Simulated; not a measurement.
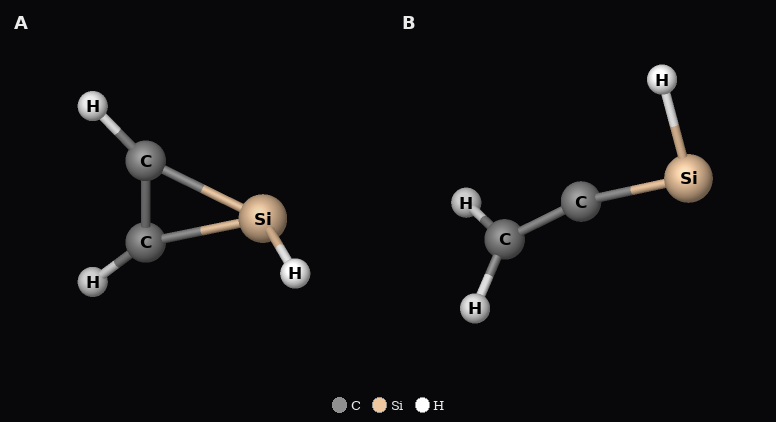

2 stationary structures of one formula. The species is neutral and a spin doublet. Geometries: PBE0-D4/def2-TZVP. Electronic energies: r2SCAN-D4/def2-TZVPP, without zero-point energy. No frequency run is at hand to confirm each as a minimum.

Question: Which is lowest in energy, and by how much?

Answer: A is lowest (Cs); B lies 0.396 eV above it.

Of two timed runs behind this (r2SCAN-D4/def2-TZVPP; inputs of 6 atoms), the shorter needed 4.1 s of wall time and the longer 5.5 s, on 2 threads of Arm Neoverse V1. The hosts were shared, and the program was a development build.
